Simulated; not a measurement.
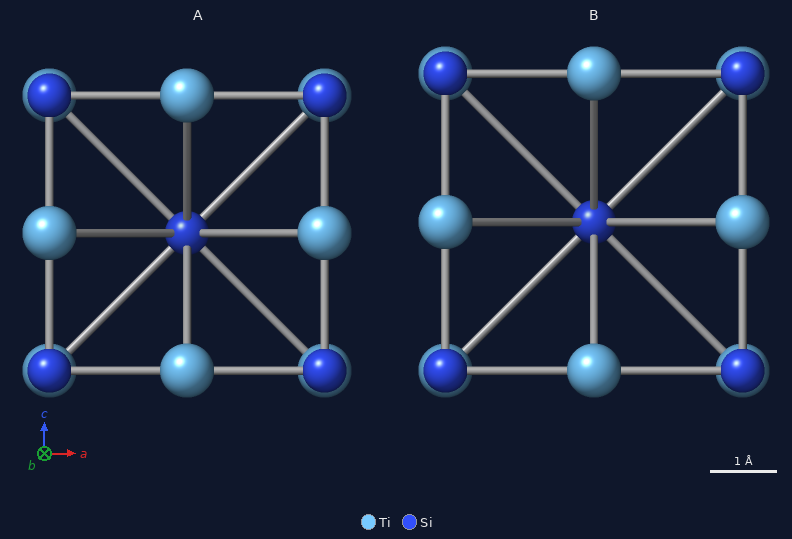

Two geometries of a crystal of Ti$_{3}$Si$_{2}$ (a generated structure, set up in Pm-3m) (coarse preliminary run), drawn at one scale. One is the start of a relaxation, the other its converged end. Style: ball-and-stick. Shown: the cell of the calculation, along the b axis.

Computed with an electronic-structure code, DFT PBE, scalar-relativistic, plane waves, PAW. Settings: plane-wave cutoff 420 eV; k-point mesh 4 × 4 × 4; occupations gaussian; smearing width 0.1 eV; no spin polarisation; cell and atoms relaxed; force threshold 0.04 eV/Å; at most 70 steps.

Which of the two is the end point?

Answer. Structure B is the relaxed one. After 4 accepted moves (6 points after the start) the energy has fallen by 1.684 eV per cell of the calculation. All forces vanish by symmetry, so only the cell relaxes. Pressure: 33.50 GPa at the start and 0.05 GPa at the end. The SCF was repeated twice at an unchanged geometry on a basis and grid sized afresh for the cell, which shifted the energy by 16.0 meV per cell of the calculation at most. No atom moves by more than 0.005 Å relative to the cell. Cell: a = b = c 4.214 → 4.551 Å (+8.0 %). Volume +25.9 %. Some distances before and after: Si–Ti 2.980 → 3.218 Å, Ti–Ti 2.980 → 3.218 Å, Si–Ti 2.107 → 2.276 Å. The space group stays Pm-3m (No. 221). Cost: 43 s on 1 thread of Intel(R) Xeon(R) Processor @ 2.50GHz (Skylake/Cascade Lake), on a shared host, peak memory 0.38 GiB.

Limits of the set-up: the k-point mesh may be coarse for a cell with partly filled bands.
